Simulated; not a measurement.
# Ni3N4: from a guess to a relaxed structure, part 2 of 3

The task: take a trial cell of Ni3N4 to zero force and stress.

DFT PBE, scalar-relativistic, plane waves, PAW.

## Step 3: Coarse relaxation

Input file input.yaml:

```yaml
crystal:
  lattice:
    - [3.86426389, 0.0, 0.0]
    - [0.0, 3.86426389, 0.0]
    - [0.0, 0.0, 3.86426389]
  atoms:
    - { symbol: Ni, position: [0.5, 0.5, 0.0], spin: 2.0 }
    - { symbol: Ni, position: [0.0, 0.5, 0.5], spin: -2.0 }
    - { symbol: Ni, position: [0.5, 0.0, 0.5], spin: -2.0 }
    - { symbol: "N", position: [0.5, 0.5, 0.5] }
    - { symbol: "N", position: [0.5, 0.0, 0.0] }
    - { symbol: "N", position: [0.0, 0.5, 0.0] }
    - { symbol: "N", position: [0.0, 0.0, 0.5] }
basis:
  ecutwfc: 420
kpoints:
  mp_grid: { grid: [4, 4, 4] }
hamiltonian:
  xc: pbe
scf:
  occupations: { method: gaussian, width: 0.1 }
  lower_state_search: "off"
output:
  forces: true
  stress: true
  eigenvalues: true
  populations: true
magnetization:
  spin_polarized: true
relax:
  adjacent_minimum: "off"
  f_tol: 0.04
  max_steps: 70
  cell: { stress_tol: 0.4 }
```

Run with:

```console
$ dft run input.yaml --threads 1 --pin off --max-ram 2560MiB --backend cpu --events-out ev --progress --plain --runs-dir out
```

Log:

```text
Warning: RAYON_NUM_THREADS=1 ignored (pool sized by the plan → 1); use --threads N
Engine: dft, aarch64-unknown-linux-gnu
Pseudopotentials: kind: paw
Pseudopotential: Ni, paw, valence charge 18, recommended cutoff 420 eV (normal), Ni.paw
Pseudopotential: N, paw, valence charge 5, recommended cutoff 420 eV (normal), N.paw
Functional definition: PBE
  parameter kappa = 0.804
  parameter beta = 0.06672455060314922
  exchange = pbe_x(kappa = kappa, mu = beta*pi^2/3)
  correlation = pbe_c(beta = beta)
Crystal: 7 atoms, lattice volume = 57.703 Å³
Basis set: ecut = 420 eV, 1141 PW (Γ), exchange–correlation on 54×54×54 points (8 copies of the dense FFT grid, shifted against one another)
Bands: 48, of which v1, the nominal top of the filled ones, is band 37 counted from 1 (36 counted from 0)
Symmetry: 16 space group operations
Space group: P4/mmm (ITA 123), of the structure as read, at distance tolerance 3.9e-5 Å
Magnetic group: BNS 123.339 (UNI 999), of the structure as read, at distance tolerance 3.9e-5 Å
k-points: 18 of 64
Non-local potential: Ni, projectors of the file, l = 0: 3, l = 1: 2, l = 2: 3, l = 3: 1
Non-local potential: N, projectors of the file, l = 0: 2, l = 1: 2, l = 2: 1
PAW form: soft (Blöchl's): semilocal exchange-correlation on the pseudo side does not see the compensation charge
PAW one-centre angular grid: Ni, 590 points (default); XC on 64 Gauss nodes
PAW one-centre angular grid: N, 110 points (default); XC on 64 Gauss nodes
Initial density: superposition of atomic densities (chi_scale 0.1, normalization cell, long waves kept (reshape's long-wave potential 0.02 eV rms))
Starting moments: Σ|m| = 6 μB on 3 of 7 sites
Initial wavefunctions: pseudopotential atomic-orbital guess
Functional: x = pbe(κ = 0.804, μ = 0.2195149727645171), c = pbe(β = 0.06672455060314922)
SCF iter   1: F=—  HF=-19049.026942 eV  |F-HF|=—  |Δ(HF+E_count)|=         —  Δρ=2.30e-1 (↑2.30e-1 ↓1.74e-1)  dr2=2.94e1  dr2_m=1.44e1  M=-0.239 μB ∫|m|=1.488 μB  β_m=0.30  ethr=3.10e-3  ⟨swp⟩=6.1  Hψ=6093  notcnv=0  defer=13
preconditioner: auto → Kerker (q_TF=auto, 2.844 Å⁻¹)  [metal: Δε(μ)=0.058 eV  Ē_g=12.183 eV  σ=0.100 eV  W_gap=0.32  n_scr=26 (ndim 8)  ℏωp=34.6 eV  f_vac=0.004  D(μ)=2.76/eV (n_scr^D=26)]
spin=Collinear: Kerker preconditioning applied to the charge; magnetization (m = ρ↑ − ρ↓) channel mixes plain (no charge-response kernel on spin).
SCF iter   2: F=—  HF=-19046.998270 eV  |F-HF|=—  |Δ(HF+E_count)|=    2.03e0  Δρ=1.48e-1 (↑1.15e-1 ↓1.48e-1)  dr2=9.34e0  dr2_m=5.44e0  M=-0.884 μB ∫|m|=3.224 μB  β_m=0.30  ethr=3.10e-3  ⟨swp⟩=3.0  Hψ=3695  notcnv=0  defer=152
Mixer restart at iter 2: flushing history
spin-set hold released at iteration 2 (the charge has settled, or the pull on large starting moments outlasts its swing): the magnetisation degrees of freedom join the quasi-Newton model from the next iteration; the mixer history was flushed
SCF iter   3: F=—  HF=-19047.340502 eV  |F-HF|=—  |Δ(HF+E_count)|=   3.42e-1  Δρ=1.52e-1 (↑1.52e-1 ↓1.38e-1)  dr2=9.75e0  dr2_m=8.66e0  M=-0.411 μB ∫|m|=1.743 μB  β_m=0.36  ethr=3.10e-3  ⟨swp⟩=2.9  Hψ=3637  notcnv=0  defer=131
SCF iter   4: F=—  HF=-19047.475401 eV  |F-HF|=—  |Δ(HF+E_count)|=   1.35e-1  Δρ=9.76e-2 (↑8.74e-2 ↓9.76e-2)  dr2=7.01e0  dr2_m=1.96e0  M=-0.436 μB ∫|m|=2.401 μB  β_m=0.09  ethr=3.10e-3  ⟨swp⟩=3.0  Hψ=3523  notcnv=0  defer=147
SCF iter   5: F=—  HF=-19047.181111 eV  |F-HF|=—  |Δ(HF+E_count)|=   2.94e-1  Δρ=8.28e-2 (↑4.39e-2 ↓8.28e-2)  dr2=1.01e0  dr2_m=1.99e0  M=-0.623 μB ∫|m|=1.725 μB  β_m=0.15  ethr=3.10e-3  ⟨swp⟩=2.7  Hψ=2657  notcnv=0  defer=120
SCF iter   6: F=—  HF=-19047.379413 eV  |F-HF|=—  |Δ(HF+E_count)|=   1.98e-1  Δρ=2.74e-2 (↑2.00e-2 ↓2.74e-2)  dr2=1.86e-1  dr2_m=2.33e-1  M=-0.389 μB ∫|m|=1.212 μB  β_m=0.40  ethr=1.37e-3  ⟨swp⟩=2.3  Hψ=2136  notcnv=0  defer=120
SCF iter   7: F=—  HF=-19047.424230 eV  |F-HF|=—  |Δ(HF+E_count)|=   4.48e-2  Δρ=1.04e-2 (↑1.04e-2 ↓9.36e-3)  dr2=3.81e-2  dr2_m=4.25e-2  M=-0.329 μB ∫|m|=0.821 μB  β_m=0.56  ethr=2.51e-4  ⟨swp⟩=2.4  Hψ=2759  notcnv=0  defer=119
SCF iter   8: F=—  HF=-19047.441725 eV  |F-HF|=—  |Δ(HF+E_count)|=   1.75e-2  Δρ=5.24e-3 (↑5.24e-3 ↓4.65e-3)  dr2=1.51e-2  dr2_m=9.33e-3  M=-0.343 μB ∫|m|=0.607 μB  β_m=0.69  ethr=5.14e-5  ⟨swp⟩=2.4  Hψ=2496  notcnv=0  defer=118
SCF iter   9: F=—  HF=-19047.446506 eV  |F-HF|=—  |Δ(HF+E_count)|=   4.78e-3  Δρ=3.34e-3 (↑3.34e-3 ↓2.79e-3)  dr2=8.25e-3  dr2_m=2.69e-3  M=-0.354 μB ∫|m|=0.479 μB  β_m=0.84  ethr=2.05e-5  ⟨swp⟩=1.7  Hψ=1902  notcnv=0  defer=118
SCF iter  10: F=—  HF=-19047.449732 eV  |F-HF|=—  |Δ(HF+E_count)|=   3.23e-3  Δρ=3.39e-3 (↑1.73e-3 ↓3.39e-3)  dr2=1.15e-2  dr2_m=1.15e-3  M=-0.384 μB ∫|m|=0.433 μB  β_m=0.92  ethr=1.12e-5  ⟨swp⟩=2.0  Hψ=2205  notcnv=0  defer=118
SCF iter  11: F=—  HF=-19047.451005 eV  |F-HF|=—  |Δ(HF+E_count)|=   1.27e-3  Δρ=3.48e-3 (↑3.48e-3 ↓2.63e-3)  dr2=1.30e-2  dr2_m=1.26e-3  M=-0.372 μB ∫|m|=0.412 μB  β_m=0.96  ethr=1.12e-5  ⟨swp⟩=1.5  Hψ=1785  notcnv=0  defer=118
SCF iter  12: F=—  HF=-19047.450418 eV  |F-HF|=—  |Δ(HF+E_count)|=   5.88e-4  Δρ=2.16e-3 (↑2.16e-3 ↓2.05e-3)  dr2=3.63e-3  dr2_m=1.20e-3  M=-0.370 μB ∫|m|=0.409 μB  β_m=0.90  ethr=1.12e-5  ⟨swp⟩=2.1  Hψ=2031  notcnv=0  defer=118
SCF iter  13: F=—  HF=-19047.453660 eV  |F-HF|=—  |Δ(HF+E_count)|=   3.24e-3  Δρ=3.76e-3 (↑3.76e-3 ↓2.39e-3)  dr2=1.52e-2  dr2_m=6.63e-4  M=-0.373 μB ∫|m|=0.389 μB  β_m=0.80  ethr=4.90e-6  ⟨swp⟩=2.0  Hψ=2781  notcnv=0  defer=118  recentre
SCF iter  14: F=—  HF=-19047.453033 eV  |F-HF|=—  |Δ(HF+E_count)|=   6.27e-4  Δρ=2.45e-3 (↑1.66e-3 ↓2.45e-3)  dr2=6.02e-3  dr2_m=4.62e-4  M=-0.369 μB ∫|m|=0.383 μB  β_m=0.41  ethr=4.90e-6  ⟨swp⟩=2.1  Hψ=3024  notcnv=0  defer=118
SCF iter  15: F=—  HF=-19047.453690 eV  |F-HF|=—  |Δ(HF+E_count)|=   6.57e-4  Δρ=1.02e-3 (↑9.04e-4 ↓1.02e-3)  dr2=1.26e-3  dr2_m=9.94e-5  M=-0.378 μB ∫|m|=0.380 μB  β_m=0.80  ethr=4.90e-6  ⟨swp⟩=2.0  Hψ=2529  notcnv=0  defer=118
SCF iter  16: F=—  HF=-19047.453917 eV  |F-HF|=—  |Δ(HF+E_count)|=   2.27e-4  Δρ=8.18e-4 (↑8.18e-4 ↓7.79e-4)  dr2=1.14e-3  dr2_m=9.84e-6  M=-0.384 μB ∫|m|=0.384 μB  β_m=0.90  ethr=1.71e-6  ⟨swp⟩=2.0  Hψ=2314  notcnv=0  defer=114
SCF iter  17: F=—  HF=-19047.453857 eV  |F-HF|=—  |Δ(HF+E_count)|=   6.04e-5  Δρ=2.74e-4 (↑2.74e-4 ↓2.29e-4)  dr2=9.94e-5  dr2_m=4.15e-6  M=-0.386 μB ∫|m|=0.387 μB  β_m=0.94  ethr=1.54e-6  ⟨swp⟩=1.1  Hψ=1607  notcnv=0  defer=114
SCF iter  18: F=—  HF=-19047.454127 eV  |F-HF|=—  |Δ(HF+E_count)|=   2.70e-4  Δρ=1.06e-4 (↑1.06e-4 ↓7.14e-5)  dr2=1.37e-5  dr2_m=5.50e-7  M=-0.387 μB ∫|m|=0.388 μB  β_m=0.93  ethr=1.34e-7  ⟨swp⟩=2.0  Hψ=2375  notcnv=0  defer=114
SCF iter  19: F=—  HF=-19047.454127 eV  |F-HF|=—  |Δ(HF+E_count)|=   2.65e-7  Δρ=6.67e-5 (↑6.67e-5 ↓3.40e-5)  dr2=4.65e-6  dr2_m=2.98e-7  M=-0.388 μB ∫|m|=0.389 μB  β_m=0.90  ethr=1.85e-8  ⟨swp⟩=1.6  Hψ=1808  notcnv=0  defer=114
SCF iter  20: F=—  HF=-19047.454127 eV  |F-HF|=—  |Δ(HF+E_count)|=   1.83e-7  Δρ=4.40e-5 (↑4.40e-5 ↓3.92e-5)  dr2=2.92e-6  dr2_m=1.07e-7  M=-0.389 μB ∫|m|=0.389 μB  β_m=0.79  ethr=6.29e-9  ⟨swp⟩=2.2  Hψ=2330  notcnv=0  defer=114
SCF iter  21: F=—  HF=-19047.454127 eV  |F-HF|=—  |Δ(HF+E_count)|=   1.63e-7  Δρ=2.66e-5 (↑2.44e-5 ↓2.66e-5)  dr2=9.16e-7  dr2_m=8.41e-8  M=-0.389 μB ∫|m|=0.390 μB  β_m=0.75  ethr=3.95e-9  ⟨swp⟩=1.2  Hψ=1622  notcnv=0  defer=114
SCF iter  22: F=—  HF=-19047.454127 eV  |F-HF|=—  |Δ(HF+E_count)|=   1.17e-8  Δρ=1.43e-5 (↑1.43e-5 ↓1.01e-5)  dr2=1.84e-7  dr2_m=2.90e-8  M=-0.389 μB ∫|m|=0.390 μB  β_m=0.69  ethr=1.24e-9  ⟨swp⟩=2.1  Hψ=2229  notcnv=0  defer=114
SCF iter  23: F=—  HF=-19047.454127 eV  |F-HF|=—  |Δ(HF+E_count)|=   1.88e-8  Δρ=1.16e-5 (↑1.16e-5 ↓8.94e-6)  dr2=1.55e-7  dr2_m=1.08e-8  M=-0.390 μB ∫|m|=0.391 μB  β_m=0.63  ethr=1.35e-10  ⟨swp⟩=11.8  Hψ=7192  notcnv=0
iter 24 did not close the SCF: its close was put off for a magnetic moment that had not settled (scf_convergence_deferred on its scf_iter line)
SCF iter  24: F=-19047.454127 eV  HF=-19047.454127 eV  |F-HF|=1.84e-9  |Δ(HF+E_count)|=   7.67e-9  Δρ=2.85e-6 (↑2.37e-6 ↓2.85e-6)  dr2=4.39e-9  dr2_m=2.20e-9  M=-0.390 μB ∫|m|=0.391 μB  β_m=0.81  ethr=1.35e-10  ⟨swp⟩=2.7  Hψ=5321  notcnv=0
iter 25 did not close the SCF: its close was put off for a magnetic moment that had not settled (scf_convergence_deferred on its scf_iter line)
SCF iter  25: F=-19047.454127 eV  HF=-19047.454127 eV  |F-HF|=7.60e-9  |Δ(HF+E_count)|=   2.31e-9  Δρ=3.14e-6 (↑3.14e-6 ↓1.65e-6)  dr2=8.58e-9  dr2_m=1.11e-9  M=-0.390 μB ∫|m|=0.391 μB  β_m=0.81  ethr=5.93e-12  ⟨swp⟩=1.5  Hψ=4396  notcnv=0
iter 26 did not close the SCF: its close was put off for a magnetic moment that had not settled (scf_convergence_deferred on its scf_iter line)
SCF iter  26: F=-19047.454127 eV  HF=-19047.454127 eV  |F-HF|=3.14e-9  |Δ(HF+E_count)|=  3.20e-10  Δρ=2.23e-6 (↑2.23e-6 ↓1.00e-6)  dr2=3.98e-9  dr2_m=5.51e-10  M=-0.390 μB ∫|m|=0.391 μB  β_m=0.91  ethr=5.93e-12  ⟨swp⟩=1.6  Hψ=4184  notcnv=0
SCF iter  27: F=-19047.454127 eV  HF=-19047.454127 eV  |F-HF|=2.40e-8  |Δ(HF+E_count)|=   2.15e-9  Δρ=3.84e-6 (↑3.21e-6 ↓3.84e-6)  dr2=2.49e-8  dr2_m=1.60e-10  M=-0.390 μB ∫|m|=0.391 μB  ethr=5.37e-12  ⟨swp⟩=1.5  Hψ=4298  notcnv=0
SCF 1 converged in 27 iterations: F = -19047.454127 eV  dr2 = 2.49e-8
relax step   1: F+E_penalty+E_count = -19047.45412663 eV  Δ(F+E_penalty+E_count) = +0.000e0 eV  max|allowed force component| = 2.497e-28 eV/Å  Δτ_max = 0.0000 Å  P = +19.329 GPa  Ω = 57.703 Å³  (27 SCF iters, dr2 threshold 1.00e-7 eV, accepted)
[... from here on, the SCF cycles and remarks between the steps are left out ...]
relax step   2: F+E_penalty+E_count = -19047.60916662 eV  Δ(F+E_penalty+E_count) = -1.550e-1 eV  max|allowed force component| = 8.886e-29 eV/Å  Δτ_max = 0.0000 Å  P = +10.080 GPa  Ω = 59.490 Å³  energy of the carried Pulay correction = -7.616e-3 eV  (15 SCF iters, dr2 threshold 7.00e-7 eV, accepted)
relax step   3: F+E_penalty+E_count = -19047.67069900 eV  Δ(F+E_penalty+E_count) = -6.153e-2 eV  max|allowed force component| = 7.663e-29 eV/Å  Δτ_max = 0.0000 Å  P = +1.005 GPa  Ω = 61.568 Å³  energy of the carried Pulay correction = -1.618e-2 eV  (18 SCF iters, dr2 threshold 7.00e-7 eV, accepted)
relax step   4: F+E_penalty+E_count = -19047.67046260 eV  Δ(F+E_penalty+E_count) = +2.364e-4 eV  max|allowed force component| = 1.082e-29 eV/Å  Δτ_max = 0.0000 Å  P = -0.002 GPa  Ω = 61.823 Å³  energy of the carried Pulay correction = -1.721e-2 eV  (13 SCF iters, dr2 threshold 7.00e-7 eV, accepted)
relax step   5: F+E_penalty+E_count = -19047.69292001 eV  Δ(F+E_penalty+E_count) = -2.246e-2 eV  max|allowed force component| = 1.217e-29 eV/Å  Δτ_max = 0.0000 Å  P = +0.515 GPa  Ω = 61.823 Å³  stress off target by 5.15e-1 GPa  SCF on the basis re-selected at this cell (its energy is not comparable with the rows above)  (15 SCF iters)
relax step   6: F+E_penalty+E_count = -19047.69259922 eV  Δ(F+E_penalty+E_count) = +3.208e-4 eV  max|allowed force component| = 3.471e-29 eV/Å  Δτ_max = 0.0000 Å  P = +0.022 GPa  Ω = 61.954 Å³  energy of the carried Pulay correction = -5.397e-4 eV  (12 SCF iters, dr2 threshold 6.63e-7 eV, accepted)
relax step   7: F+E_penalty+E_count = -19047.69341855 eV  Δ(F+E_penalty+E_count) = -8.193e-4 eV  max|allowed force component| = 4.733e-29 eV/Å  Δτ_max = 0.0000 Å  P = +0.026 GPa  Ω = 61.954 Å³  stress off target by 2.57e-2 GPa  SCF on the basis re-selected at this cell (its energy is not comparable with the rows above)  (9 SCF iters)
basis re-selected at this cell: Δ(F+E_penalty+E_count) = -8.193e-4 eV, ΔP = +0.003 GPa vs the last step (what re-selecting the basis moved, of the pressure what is left beyond the Pulay correction that the steps carried, after the strain that the cell walked since its last selection, with what the two solves' SCF thresholds leave and, on support functions, any second-order correction that the steps lacked; it is no measure of the basis error at this ecutwfc). This SCF's stress stands 2.57e-2 GPa from its target on what of the cell is left free (relax.cell.stress_tol is 4.00e-1 GPa) and its largest allowed force component is 4.73e-29 eV/Å (relax.f_tol is 4.00e-2 eV/Å): within both
SCF converged after 9 iterations
Magnetization: -0.4863 μB (36.7568 up, 37.2432 down)
Absolute magnetization: 0.4879 μB (∫|ρ↑−ρ↓|, with the PAW one-centre terms)
Spin contamination: 0.0016 ħ² per cell (⟨S²⟩ above its minimum at these occupations)
Per-site moments (μB) at R_I (Å): [(-0.1018516222574771, 0.816112534883662), (-0.10182461447324825, 0.816112534883662), (-0.1018246144732483, 0.816112534883662), (-0.0018501683882236873, 0.816112534883662), (-0.04522884240215349, 0.816112534883662), (-0.0452288424021539, 0.816112534883662), (-0.045158771298187426, 0.8161125739136446)]
Free energy (F): -19047.693419 eV
Harris-Foulkes:  -19047.693419 eV  (|F-HF|=2.44e-9)
Internal energy: -19047.663343 eV  (E = F + TS)
E sigma→0 (E₀):  -19047.678381 eV
Entropy (-TS):   -0.030076 eV (-4.297 meV/atom)
Fermi energy:    13.396916 eV
--- Per-component energies (eV) ---
  E_band       = -1040.905428
  E_kinetic    = 1343.039171
  E_local      = -13021.302113  (includes V_loc(G=0)·N_el)
  E_nonlocal   = 2083.861248
  E_hartree    = 5402.044378
  E_xc         = -489.347630
  E_vxc        = -626.608414  (∫ρ·V_xc dr)
  E_paw        = -5382.411824  (= ΣΔE_a)
  E_vpaw       = -1623.978525  (= ΣTr[D̂ρ^β])
  E_aug_tail   = 0.001838  (compensation charges beyond the density's cutoff)
  E_ewald      = -8983.548411
  E_smearing   = -0.030076  (= −TS)
  E_closure    = 0.000000  (closes the sum)
  Σ components = -19047.693419   (vs F -19047.693419, Δ=0.00e0)
--- Forces (eV/Å), atoms counted from 1 ---
  atom   1  Ni     0.00000000     0.00000000     0.00000000
  atom   2  Ni     0.00000000     0.00000000     0.00000000
  atom   3  Ni     0.00000000     0.00000000     0.00000000
  atom   4  N      0.00000000     0.00000000     0.00000000
  atom   5  N      0.00000000     0.00000000     0.00000000
  atom   6  N      0.00000000    -0.00000000     0.00000000
  atom   7  N     -0.00000000    -0.00000000     0.00000000
  max |Σ_I F_I| component: 1.10e-28 eV/Å
--- Stress (GPa, compression-positive) ---
        0.025660       0.000000       0.000000
        0.000000       0.025660       0.000000
        0.000000       0.000000       0.025688
  P = ⅓ Tr σ = 0.0257 GPa (0.257 kbar)
--- Band table (eV; the first three rows and the last of 36) ---
  k-point 0 ↑: bands = ["-90.5581", "-90.5515", "-90.5515", "-50.9863", "-50.9863", "-50.9863", "-50.9778", "-50.9778", "-50.9778", "-50.8635", "-50.8635", "-50.8635", "-3.6968", "-0.9921", "-0.3449", "-0.3449", "7.4139", "7.4139", "7.4139", "9.9558", "9.9558", "9.9558", "11.0526", "11.0526", "11.0526", "11.2273", "11.2273", "11.2273", "11.3057", "11.3057", "11.5575", "11.5575", "11.5575", "11.5657", "12.0792", "12.0792", "12.0792", "12.7275", "12.7275", "13.4700", "13.5815", "13.5815", "13.5815", "21.4795", "22.1389", "22.1389", "24.1884", "26.9189"]
[... 3 lines left out ...]
--- Relaxed structure (5 steps of the walk, 5 accepted, 2 SCFs on fresh bases) ---
  F+E_penalty+E_count = -19047.69341855 eV   max|allowed force component| = 4.733e-29 eV/Å   (the final SCF, on the basis selected at the relaxed cell)
  cell:  # Å, volume = 61.9539 Å³
    - [3.9569094492782764, 5.296307347064899e-34, 0.0]
    - [5.296307347064899e-34, 3.9569094492782764, 0.0]
    - [0.0, 0.0, 3.9569092600419973]
  atoms:
    - { symbol: Ni, position: [0.5, 0.5, 0.0] }
    - { symbol: Ni, position: [-7.11988835926486e-36, 0.5, 0.5] }
    - { symbol: Ni, position: [0.5, -3.55996539867467e-36, 0.5] }
    - { symbol: N, position: [0.5, 0.5, 0.5] }
    - { symbol: N, position: [0.5, -3.5599609426758025e-36, 0.0] }
    - { symbol: N, position: [-7.119935889919477e-36, 0.5, 0.0] }
    - { symbol: N, position: [3.915960937003341e-34, -3.55995500134397e-36, 0.5] }
--- Löwdin populations: 7 sites ---
  site symbol       q [e]    m [muB]
     0     Ni     16.9628    -0.0975
     1     Ni     16.9628    -0.0974
     2     Ni     16.9628    -0.0974
     3      N      5.8435    -0.0075
     4      N      5.6665    -0.0624
     5      N      5.6665    -0.0624
     6      N      5.6665    -0.0623
  spilling = 0.003631 (of n_electrons = 74.000000)
```

Run time: 88 s. Hardware: 1 thread of Arm Neoverse V1, shared host; peak memory 0.4 GiB.

Relaxation path:

```
step  E - E(step 1) (eV/cell)  largest force component (eV/Å)  pressure (GPa)  volume (Å³)
   1                   0.0000                          0.0000           19.33        57.70
   2                  -0.1550                          0.0000           10.08        59.49
   3                  -0.2166                          0.0000            1.00        61.57
   4                  -0.2163                          0.0000            0.00        61.82
   5                  -0.2388                          0.0000            0.51        61.82
   6                  -0.2385                          0.0000            0.02        61.95
   7                  -0.2393                          0.0000            0.03        61.95
```

Step 1 is the start. Steps 5, 7 each repeat the geometry before them on a plane-wave basis chosen anew, so the energy can jump there without any move.

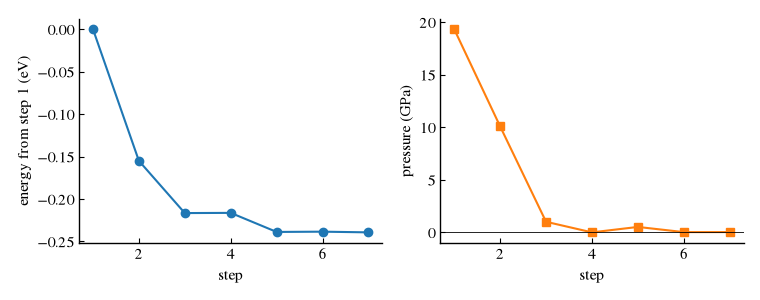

Energy and pressure along the relaxation.

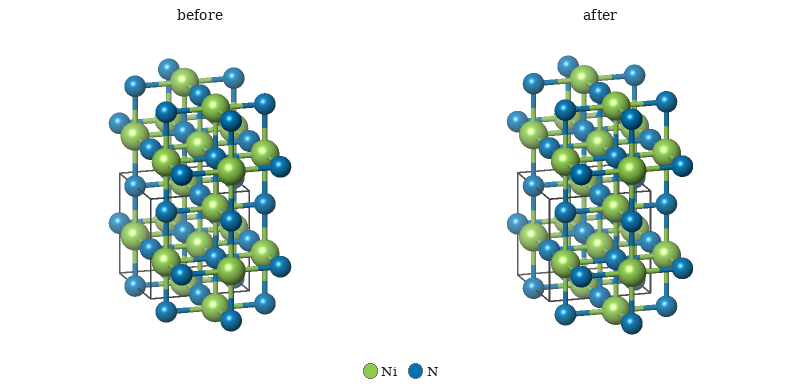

Before and after, at one scale.

|  | before | after | change |
| --- | --- | --- | --- |
| a (Å) | 3.864 | 3.957 | +2.4 % |
| b (Å) | 3.864 | 3.957 | +2.4 % |
| c (Å) | 3.864 | 3.957 | +2.4 % |
| volume (Å³/atom) | 8.24 | 8.85 | +7.4 % |
| shortest distance (Å) | 1.932 | 1.978 | +2.4 % |
| space group (0.01 Å) | Pm-3m | Pm-3m | same |

Per atom:

| atom | moment in the atom's sphere (μB) | Löwdin electrons |
| --- | --- | --- |
| Ni1 | -0.10 | 16.96 |
| Ni2 | -0.10 | 16.96 |
| Ni3 | -0.10 | 16.96 |
| N4 | 0.00 | 5.84 |
| N5 | -0.05 | 5.67 |
| N6 | -0.05 | 5.67 |
| N7 | -0.05 | 5.67 |

The Löwdin counts miss 0.27 of the 74 electrons, which the atomic orbitals do not span, so they are no charges.

[end of part 2 of 3]
